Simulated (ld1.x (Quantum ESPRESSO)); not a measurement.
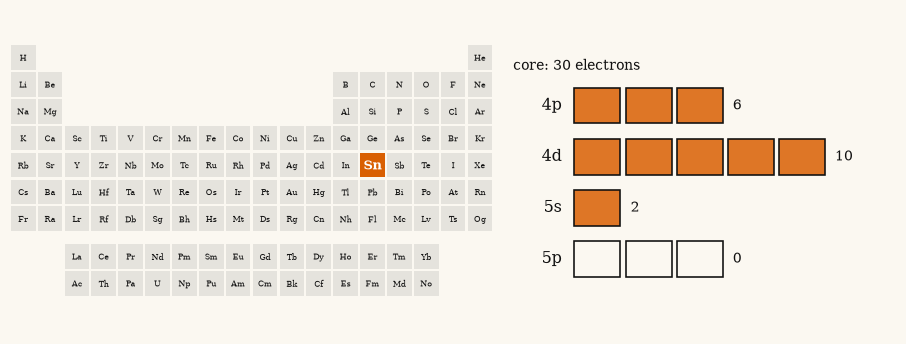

Left, the place of tin in the periodic table; right, the valence shells of the reference configuration: a box for each of the 2l + 1 orbitals, shaded by the share of the shell that is filled, with the electron count at the right.

## Run report: Sn, pseudopotential generation (part 1 of 2)

Tin (Sn, Z = 50), core [Ar] 3d10 4s2, reference valence 4p6 4d10 5s2 5p0 (an ion of charge +2), valence charge 20. Computed at this level: PAW potential, PBEsol, fully relativistic, made with ld1.x (Quantum ESPRESSO) 7.5.

Input:
```
 &input
   title='Sn', zed=50., rel=2, dft='PBESOL', iswitch=3,
   config='[Kr] 4d10 5s2 5p0', rel_dist='average',
   nld=5, rlderiv=2.20, eminld=-10.0, emaxld=5.0, deld=0.04
 /
 &inputp
   pseudotype=3, lpaw=.true., tm=.true., lloc=-2, rcloc=1.05,
   nlcc=.true., new_core_ps=.true.,
   which_augfun='BESSEL', rmatch_augfun=1.35,
   file_pseudopw='Sn.UPF', file_wfcaegen='ae.wfc', file_wfcncgen='nc.wfc', file_beta='beta', file_chi='chi', file_wfcusgen='us.wfc'
 /
6
5S  1  0   2.00   0.00  1.45  2.00  0.0
5S  1  0   0.00   2.40  1.45  2.00  0.0
4P  2  1   6.00   0.00  1.30  1.80  0.0
5P  3  1   0.00   0.00  1.30  1.80  0.0
4D  3  2  10.00   0.00  1.20  1.35  0.0
4D  3  2   0.00   2.15  1.20  1.35  0.0
 &test
   configts(1)='4p6 4d10 5s2 5p0'
 /
```

Input of the test run:
```
 &input
   title='Sn', zed=50., rel=2, dft='PBESOL', iswitch=2,
   config='[Kr] 4d10 5s2 5p0', rel_dist='average'
 /
 &test
   file_pseudo='Sn.UPF', nconf=8,
   configts(1)='4p6 4d10 5s2 5p0',
   configts(2)='4p6 4d10 5s2 5p2',
   configts(3)='4p6 4d10 5s2 5p1',
   configts(4)='4p6 4d10 5s1 5p0',
   configts(5)='4p6 4d10 5s0 5p0',
   configts(6)='4p6 4d10 5s2 5p2.3',
   configts(7)='4p6 4d9 5s2 5p3',
   configts(8)='4p6 4d10 5s1 5p2'
 /
```

Command:
```bash
ld1.x < Sn.in > Sn.out
```

Log:
```
     Program LD1 v.7.5
     --------------------------- All-electron run ----------------------------

     Sn
     dirac relativistic calculation

     atomic number is 50.00
     dft =PBESOL   lsd =0 sic =0 latt =0  beta=0.20 tr2=1.0E-14
     Exchange-correlation= PBESOL
                           (   1   4  10   8   0   0   0)
     mesh =1243 r(mesh) = 100.78374 a.u. xmin = -7.00 dx = 0.01250
     1 Ry =  13.60569312 eV, c = 137.03599908

     n l j   nl                  e(Ry)          e(Ha)          e(eV)
     Spin orbit split results
     1 0 0.5 1S 1( 2.00)     -2131.2862     -1065.6431    -28997.6260
     2 0 0.5 2S 1( 2.00)      -322.7665      -161.3833     -4391.4620
     2 1 0.5 2P 1( 2.00)      -301.6171      -150.8085     -4103.7091
     2 1 1.5 2P 1( 4.00)      -284.6788      -142.3394     -3873.2524
     3 0 0.5 3S 1( 2.00)       -63.3107       -31.6554      -861.3865
     3 1 0.5 3P 1( 2.00)       -54.7191       -27.3595      -744.4910
     3 1 1.5 3P 1( 4.00)       -51.6262       -25.8131      -702.4108
     4 0 0.5 4S 1( 2.00)       -11.1090        -5.5545      -151.1454
     4 1 0.5 4P 1( 2.00)        -8.2512        -4.1256      -112.2629
     4 1 1.5 4P 1( 4.00)        -7.6927        -3.8463      -104.6643
     3 2 1.5 3D 1( 4.00)       -36.4290       -18.2145      -495.6424
     3 2 2.5 3D 1( 6.00)       -35.7904       -17.8952      -486.9528
     4 2 1.5 4D 1( 4.00)        -3.2208        -1.6104       -43.8219
     4 2 2.5 4D 1( 6.00)        -3.1436        -1.5718       -42.7704
     5 0 0.5 5S 1( 2.00)        -1.9223        -0.9611       -26.1541
     5 1 0.5 5P 1( 0.00)        -1.3441        -0.6721       -18.2875
     5 1 1.5 5P 1( 0.00)        -1.2910        -0.6455       -17.5656
     Averaged results
     1 0     1S 1( 2.00)     -2131.2862     -1065.6431    -28997.6260
     2 0     2S 1( 2.00)      -322.7665      -161.3833     -4391.4620
     2 1     2P 1( 6.00)      -290.3249      -145.1624     -3950.0713
     3 0     3S 1( 2.00)       -63.3107       -31.6554      -861.3865
     3 1     3P 1( 6.00)       -52.6572       -26.3286      -716.4376
     4 0     4S 1( 2.00)       -11.1090        -5.5545      -151.1454
     4 1     4P 1( 6.00)        -7.8788        -3.9394      -107.1972
     3 2     3D 1(10.00)       -36.0458       -18.0229      -490.4286
     4 2     4D 1(10.00)        -3.1745        -1.5872       -43.1910
     5 0     5S 1( 2.00)        -1.9223        -0.9611       -26.1541
     5 1     5P 1( 0.00)        -1.3087        -0.6544       -17.8062

     final scf error:  1.0E-15 reached in  19 iterations

     Etot =  -12350.968227 Ry,   -6175.484114 Ha, -168043.483470 eV

     Ekin =   13004.771480 Ry,    6502.385740 Ha,  176938.929894 eV
     Encl =  -29926.513214 Ry,  -14963.256607 Ha, -407170.955029 eV
     Eh   =    4894.761064 Ry,    2447.380532 Ha,   66596.616951 eV
     Exc  =    -323.987558 Ry,    -161.993779 Ha,   -4408.075286 eV

     normalization and overlap integrals

     s(1S/1S) =  1.000000  <r> =   0.0291  <r2> =    0.0011  r(max) =   0.0188
     s(2S/2S) =  1.000000  <r> =   0.1252  <r2> =    0.0185  r(max) =   0.1068
     s(2P/2P) =  1.000000  <r> =   0.1058  <r2> =    0.0138  r(max) =   0.0821
     s(2P/2P) =  1.000000  <r> =   0.1112  <r2> =    0.0151  r(max) =   0.0863
     s(3S/3S) =  1.000000  <r> =   0.3393  <r2> =    0.1318  r(max) =   0.3090
     s(3P/3P) =  1.000000  <r> =   0.3300  <r2> =    0.1266  r(max) =   0.2939
     s(3P/3P) =  1.000000  <r> =   0.3413  <r2> =    0.1352  r(max) =   0.3051
     s(4S/4S) =  1.000000  <r> =   0.8185  <r2> =    0.7586  r(max) =   0.7412
     s(4P/4P) =  1.000000  <r> =   0.8655  <r2> =    0.8564  r(max) =   0.7695
     s(4P/4P) =  1.000000  <r> =   0.8953  <r2> =    0.9165  r(max) =   0.7989
     s(3D/3D) =  1.000000  <r> =   0.3126  <r2> =    0.1161  r(max) =   0.2498
     s(3D/3D) =  1.000000  <r> =   0.3162  <r2> =    0.1186  r(max) =   0.2530
     s(4D/4D) =  1.000000  <r> =   1.0839  <r2> =    1.3924  r(max) =   0.8829
     s(4D/4D) =  1.000000  <r> =   1.0980  <r2> =    1.4291  r(max) =   0.8940
     s(5S/5S) =  1.000000  <r> =   2.2083  <r2> =    5.4919  r(max) =   1.9406
     s(5P/5P) =  1.000000  <r> =   2.6023  <r2> =    7.6663  r(max) =   2.2546
     s(5P/5P) =  1.000000  <r> =   2.6870  <r2> =    8.1661  r(max) =   2.3408

     ------------------------ End of All-electron run ------------------------

     --------------------- Generating PAW atomic setup --------------------

      Generating local potential from pseudized AE potential:
      Matching radius rcloc =   1.0500
      Enforcing V''(0)=0 (lloc=-2)

      Local pseudo, rcloc= 1.039 Estimated cut-off energy=    29.31 Ry

      Computing core charge for nlcc:

       r > 0.54 : true rho core
      Core charge pseudized with two Bessel functions
      Integrated core pseudo-charge :  18.15

     Fully relativistic calculation: |psi|^2

     Wfc 5S LC norm =  0.99991303 SC norm =  0.00008238 missing  0.00000459
     Speed at rcutus      0.870 a.u.,  v/c =  0.006346,  (v/c)^2 =  0.00004027

     Wfc 4P LC norm =  0.99950330 SC norm =  0.00049668 missing  0.00000002
     Speed at rcutus      0.439 a.u.,  v/c =  0.003203,  (v/c)^2 = -0.00001026

     Wfc 4P LC norm =  0.99953070 SC norm =  0.00046924 missing  0.00000006
     Speed at rcutus      0.467 a.u.,  v/c =  0.003409,  (v/c)^2 = -0.00001162

     Wfc 5P LC norm =  0.99993768 SC norm =  0.00006182 missing  0.00000050
     Speed at rcutus      0.966 a.u.,  v/c =  0.007052,  (v/c)^2 =  0.00004974

     Wfc 5P LC norm =  0.99994115 SC norm =  0.00005076 missing  0.00000809
     Speed at rcutus      0.923 a.u.,  v/c =  0.006734,  (v/c)^2 =  0.00004534

     Wfc 4D LC norm =  0.99967561 SC norm =  0.00032431 missing  0.00000008
     Speed at rcutus      1.406 a.u.,  v/c =  0.010259,  (v/c)^2 =  0.00010525

     Wfc 4D LC norm =  0.99968282 SC norm =  0.00031623 missing  0.00000095
     Speed at rcutus      1.436 a.u.,  v/c =  0.010479,  (v/c)^2 =  0.00010982
      Wfc-us  5S rcutus= 1.990  Estimated cut-off energy=    11.34 Ry
      Wfc-us  5S rcutus= 1.990  Estimated cut-off energy=    19.77 Ry
      Wfc-us  4P rcutus= 1.800  Estimated cut-off energy=    27.76 Ry
      Wfc-us  4P rcutus= 1.800  Estimated cut-off energy=    27.58 Ry
      Wfc-us  5P rcutus= 1.800  Estimated cut-off energy=    21.63 Ry
      Wfc-us  5P rcutus= 1.800  Estimated cut-off energy=    21.35 Ry
      Wfc-us  4D rcutus= 1.334  Estimated cut-off energy=    65.65 Ry
      Wfc-us  4D rcutus= 1.334  Estimated cut-off energy=    65.55 Ry
      Wfc-us  4D rcutus= 1.334  Estimated cut-off energy=   111.31 Ry
      Wfc-us  4D rcutus= 1.334  Estimated cut-off energy=   110.27 Ry

     Required augmentation: BESSEL   radius:    1.350000
     Suggested rho cutoff for augmentation:  54.44 Ry

     Estimated PAW energy = -621.101206 Ryd

     The PAW screened D coefficients
     2.27043     2.46330     0.00000     0.00000     0.00000     0.00000
     0.00000     0.00000     0.00000     0.00000
     2.46330     2.78377     0.00000     0.00000     0.00000     0.00000
     0.00000     0.00000     0.00000     0.00000
     0.00000     0.00000    -5.16318     0.00000    -1.35601     0.00000
     0.00000     0.00000     0.00000     0.00000
     0.00000     0.00000     0.00000    -4.17589     0.00000    -1.22184
     0.00000     0.00000     0.00000     0.00000
     0.00000     0.00000    -1.35601     0.00000     0.33712     0.00000
     0.00000     0.00000     0.00000     0.00000
     0.00000     0.00000     0.00000    -1.22184     0.00000     0.22995
     0.00000     0.00000     0.00000     0.00000
     0.00000     0.00000     0.00000     0.00000     0.00000     0.00000
    -1.01881     0.00000    -0.33591     0.00000
     0.00000     0.00000     0.00000     0.00000     0.00000     0.00000
     0.00000    -0.91016     0.00000    -0.30343
     0.00000     0.00000     0.00000     0.00000     0.00000     0.00000
    -0.33591     0.00000    -1.23515     0.00000
     0.00000     0.00000     0.00000     0.00000     0.00000     0.00000
     0.00000    -0.30343     0.00000    -1.03526

     The PAW descreened D coefficients (US)
    -0.32264    -0.30609     0.00000     0.00000     0.00000     0.00000
     0.00000     0.00000     0.00000     0.00000
    -0.30609    -0.11465     0.00000     0.00000     0.00000     0.00000
     0.00000     0.00000     0.00000     0.00000
     0.00000     0.00000     7.16852     0.00000     2.93018     0.00000
     0.00000     0.00000     0.00000     0.00000
     0.00000     0.00000     0.00000     7.00847     0.00000     2.90165
     0.00000     0.00000     0.00000     0.00000
     0.00000     0.00000     2.93018     0.00000     0.64039     0.00000
     0.00000     0.00000     0.00000     0.00000
     0.00000     0.00000     0.00000     2.90165     0.00000     0.70916
     0.00000     0.00000     0.00000     0.00000
     0.00000     0.00000     0.00000     0.00000     0.00000     0.00000
     1.08379     0.00000    -0.64534     0.00000
     0.00000     0.00000     0.00000     0.00000     0.00000     0.00000
     0.00000     1.01601     0.00000    -0.49348
     0.00000     0.00000     0.00000     0.00000     0.00000     0.00000
    -0.64534     0.00000    -3.41533     0.00000
     0.00000     0.00000     0.00000     0.00000     0.00000     0.00000
     0.00000    -0.49348     0.00000    -2.84650

     ------------------- End of pseudopotential generation -------------------

     --------------------------- All-electron run ----------------------------

     Sn
     dirac relativistic calculation

     atomic number is 50.00
     dft = SLA  PW   PSX  PSC   lsd =0 sic =0 latt =0  beta=0.20 tr2=1.0E-14
     Exchange-correlation=  SLA  PW   PSX  PSC
                           (   1   4  10   8   0   0   0)
     mesh =1243 r(mesh) = 100.78374 a.u. xmin = -7.00 dx = 0.01250
     1 Ry =  13.60569312 eV, c = 137.03599908

     n l j   nl                  e(Ry)          e(Ha)          e(eV)
     Spin orbit split results
     1 0 0.5 1S 1( 2.00)     -2131.2862     -1065.6431    -28997.6260
     2 0 0.5 2S 1( 2.00)      -322.7665      -161.3833     -4391.4620
     2 1 0.5 2P 1( 2.00)      -301.6171      -150.8085     -4103.7091
     2 1 1.5 2P 1( 4.00)      -284.6788      -142.3394     -3873.2524
     3 0 0.5 3S 1( 2.00)       -63.3107       -31.6554      -861.3865
     3 1 0.5 3P 1( 2.00)       -54.7191       -27.3595      -744.4910
     3 1 1.5 3P 1( 4.00)       -51.6262       -25.8131      -702.4108
     4 0 0.5 4S 1( 2.00)       -11.1090        -5.5545      -151.1454
     4 1 0.5 4P 1( 2.00)        -8.2512        -4.1256      -112.2629
     4 1 1.5 4P 1( 4.00)        -7.6927        -3.8463      -104.6643
     3 2 1.5 3D 1( 4.00)       -36.4290       -18.2145      -495.6424
     3 2 2.5 3D 1( 6.00)       -35.7904       -17.8952      -486.9528
     4 2 1.5 4D 1( 4.00)        -3.2208        -1.6104       -43.8219
     4 2 2.5 4D 1( 6.00)        -3.1436        -1.5718       -42.7704
     5 0 0.5 5S 1( 2.00)        -1.9223        -0.9611       -26.1541
     5 1 0.5 5P 1( 0.00)        -1.3441        -0.6721       -18.2875
     5 1 1.5 5P 1( 0.00)        -1.2910        -0.6455       -17.5656
     Averaged results
     1 0     1S 1( 2.00)     -2131.2862     -1065.6431    -28997.6260
     2 0     2S 1( 2.00)      -322.7665      -161.3833     -4391.4620
     2 1     2P 1( 6.00)      -290.3249      -145.1624     -3950.0713
     3 0     3S 1( 2.00)       -63.3107       -31.6554      -861.3865
     3 1     3P 1( 6.00)       -52.6572       -26.3286      -716.4376
     4 0     4S 1( 2.00)       -11.1090        -5.5545      -151.1454
     4 1     4P 1( 6.00)        -7.8788        -3.9394      -107.1972
     3 2     3D 1(10.00)       -36.0458       -18.0229      -490.4286
     4 2     4D 1(10.00)        -3.1745        -1.5872       -43.1910
     5 0     5S 1( 2.00)        -1.9223        -0.9611       -26.1541
     5 1     5P 1( 0.00)        -1.3087        -0.6544       -17.8062

     final scf error:  1.0E-15 reached in  19 iterations

     Etot =  -12350.968227 Ry,   -6175.484114 Ha, -168043.483470 eV

     Ekin =   13004.771480 Ry,    6502.385740 Ha,  176938.929894 eV
     Encl =  -29926.513214 Ry,  -14963.256607 Ha, -407170.955029 eV
     Eh   =    4894.761064 Ry,    2447.380532 Ha,   66596.616951 eV
     Exc  =    -323.987558 Ry,    -161.993779 Ha,   -4408.075286 eV

     normalization and overlap integrals

     s(1S/1S) =  1.000000  <r> =   0.0291  <r2> =    0.0011  r(max) =   0.0188
     s(2S/2S) =  1.000000  <r> =   0.1252  <r2> =    0.0185  r(max) =   0.1068
     s(2P/2P) =  1.000000  <r> =   0.1058  <r2> =    0.0138  r(max) =   0.0821
     s(2P/2P) =  1.000000  <r> =   0.1112  <r2> =    0.0151  r(max) =   0.0863
     s(3S/3S) =  1.000000  <r> =   0.3393  <r2> =    0.1318  r(max) =   0.3090
     s(3P/3P) =  1.000000  <r> =   0.3300  <r2> =    0.1266  r(max) =   0.2939
     s(3P/3P) =  1.000000  <r> =   0.3413  <r2> =    0.1352  r(max) =   0.3051
     s(4S/4S) =  1.000000  <r> =   0.8185  <r2> =    0.7586  r(max) =   0.7412
     s(4P/4P) =  1.000000  <r> =   0.8655  <r2> =    0.8564  r(max) =   0.7695
     s(4P/4P) =  1.000000  <r> =   0.8953  <r2> =    0.9165  r(max) =   0.7989
     s(3D/3D) =  1.000000  <r> =   0.3126  <r2> =    0.1161  r(max) =   0.2498
     s(3D/3D) =  1.000000  <r> =   0.3162  <r2> =    0.1186  r(max) =   0.2530
     s(4D/4D) =  1.000000  <r> =   1.0839  <r2> =    1.3924  r(max) =   0.8829
     s(4D/4D) =  1.000000  <r> =   1.0980  <r2> =    1.4291  r(max) =   0.8940
     s(5S/5S) =  1.000000  <r> =   2.2083  <r2> =    5.4919  r(max) =   1.9406
     s(5P/5P) =  1.000000  <r> =   2.6023  <r2> =    7.6663  r(max) =   2.2546
     s(5P/5P) =  1.000000  <r> =   2.6870  <r2> =    8.1661  r(max) =   2.3408

     ------------------------ End of All-electron run ------------------------

     Computing logarithmic derivative in   2.21277
     Computing logarithmic derivative in   2.21277
     Computing the partial wave expansion
     R is outside the sphere for l=    0 j= 0.50
     R is outside the sphere for l=    0 j= 0.50
     R is outside the sphere for l=    1 j= 0.50
     R is outside the sphere for l=    1 j= 0.50
     R is outside the sphere for l=    1 j= 1.50
     R is outside the sphere for l=    1 j= 1.50
     R is outside the sphere for l=    2 j= 1.50
     R is outside the sphere for l=    2 j= 1.50
     R is outside the sphere for l=    2 j= 2.50
     R is outside the sphere for l=    2 j= 2.50

     ---------------------- Testing the pseudopotential ----------------------

     Sn
     dirac relativistic calculation

     atomic number is 50.00   valence charge is 20.00
     dft = SLA  PW   PSX  PSC   lsd =0 sic =0 latt =0  beta=0.20 tr2=1.0E-14
     mesh =1243 r(mesh) = 100.78374 xmin = -7.00 dx = 0.01250

     n l  j  nl             e AE (Ry)       e PS (Ry)    De AE-PS (Ry)
     2 1 0.5 4P   1( 2.00)       -8.25117       -8.25118        0.00002
     2 1 1.5 4P   1( 4.00)       -7.69268       -7.69270        0.00001
     3 2 1.5 4D   1( 4.00)       -3.22085       -3.22086        0.00001
     3 2 2.5 4D   1( 6.00)       -3.14357       -3.14360        0.00003
     1 0 0.5 5S   1( 2.00)       -1.92229       -1.92230        0.00001
     3 1 0.5 5P   1( 0.00)       -1.34410       -1.34410       -0.00001
     3 1 1.5 5P   1( 0.00)       -1.29105       -1.29105        0.00000

     eps = 7.1E-16  iter =  4

     Etot =  -12350.968227 Ry,   -6175.484114 Ha, -168043.483470 eV
     Etotps =  -621.101323 Ry,    -310.550661 Ha,   -8450.513993 eV

     Ekin =     476.713072 Ry,     238.356536 Ha,    6486.011764 eV
     Encl =   -1036.192861 Ry,    -518.096430 Ha,  -14098.122077 eV
     Ehrt =     262.366004 Ry,     131.183002 Ha,    3569.671338 eV
     Ecxc =    -323.987538 Ry,    -161.993769 Ha,   -4408.075019 eV
     (Ecc =     -84.427384 Ry,     -42.213692 Ha,   -1148.693076 eV)

     ---------------------- End of pseudopotential test ----------------------
```

Output of the test run (extracts):
```
     ---------------------- Testing the pseudopotential ----------------------

     Sn
     dirac relativistic calculation

     atomic number is 50.00   valence charge is 20.00
     dft =SLA  PW   PSX  PSC   lsd =0 sic =0 latt =0  beta=0.20 tr2=1.0E-14
     mesh =1243 r(mesh) = 100.78374 xmin = -7.00 dx = 0.01250

     n l  j  nl             e AE (Ry)       e PS (Ry)    De AE-PS (Ry)
     2 1 0.5 4P   1( 2.00)       -8.25117       -8.25118        0.00002
     2 1 1.5 4P   1( 4.00)       -7.69268       -7.69270        0.00001
     3 2 1.5 4D   1( 4.00)       -3.22085       -3.22086        0.00001
     3 2 2.5 4D   1( 6.00)       -3.14357       -3.14360        0.00003
     1 0 0.5 5S   1( 2.00)       -1.92229       -1.92230        0.00001
     3 1 0.5 5P   1( 0.00)       -1.34410       -1.34410       -0.00001
     3 1 1.5 5P   1( 0.00)       -1.29105       -1.29105        0.00000

     eps = 7.2E-16  iter =  4

     Etot =  -12350.968227 Ry,   -6175.484114 Ha, -168043.483470 eV
     Etotps =  -621.101323 Ry,    -310.550661 Ha,   -8450.513994 eV

     Ekin =     476.713072 Ry,     238.356536 Ha,    6486.011764 eV
     Encl =   -1036.192861 Ry,    -518.096430 Ha,  -14098.122077 eV
     Ehrt =     262.366004 Ry,     131.183002 Ha,    3569.671338 eV
     Ecxc =    -323.987538 Ry,    -161.993769 Ha,   -4408.075019 eV
     (Ecc =     -84.427384 Ry,     -42.213692 Ha,   -1148.693076 eV)

     ---------------------- End of pseudopotential test ----------------------

     ---------------------- Testing the pseudopotential ----------------------

     Sn
     dirac relativistic calculation

     atomic number is 50.00   valence charge is 20.00
     dft =SLA  PW   PSX  PSC   lsd =0 sic =0 latt =0  beta=0.20 tr2=1.0E-14
     mesh =1243 r(mesh) = 100.78374 xmin = -7.00 dx = 0.01250

     n l  j  nl             e AE (Ry)       e PS (Ry)    De AE-PS (Ry)
     2 1 0.5 4P   1( 2.00)       -6.96458       -6.96513        0.00055
     2 1 1.5 4P   1( 4.00)       -6.40625       -6.40677        0.00053
     3 2 1.5 4D   1( 4.00)       -1.94025       -1.94063        0.00038
     3 2 2.5 4D   1( 6.00)       -1.86355       -1.86395        0.00040
     1 0 0.5 5S   1( 2.00)       -0.77812       -0.77816        0.00004
     3 1 0.5 5P   1( 0.67)       -0.29554       -0.29562        0.00008
     3 1 1.5 5P   1( 1.33)       -0.26225       -0.26233        0.00008

     eps = 2.1E-15  iter = 13

     Etot =  -12352.504411 Ry,   -6176.252205 Ha, -168064.384312 eV
     Etotps =  -622.637599 Ry,    -311.318799 Ha,   -8471.416094 eV
     dEtot_ae =      -1.536184 Ry
     dEtot_ps =      -1.536276 Ry,   Delta E=       0.000093 Ry

     Ekin =     478.249952 Ry,     239.124976 Ha,    6506.922090 eV
     Encl =   -1062.455888 Ry,    -531.227944 Ha,  -14455.448763 eV
     Ehrt =     286.439858 Ry,     143.219929 Ha,    3897.212805 eV
     Ecxc =    -324.871521 Ry,    -162.435761 Ha,   -4420.102226 eV
     (Ecc =     -84.427384 Ry,     -42.213692 Ha,   -1148.693076 eV)

     ---------------------- End of pseudopotential test ----------------------
```

(Continued in part 2.) Outcome of the run: generated.

The calculation behind this took 3.4 s of wall time on one thread (processor not recorded).
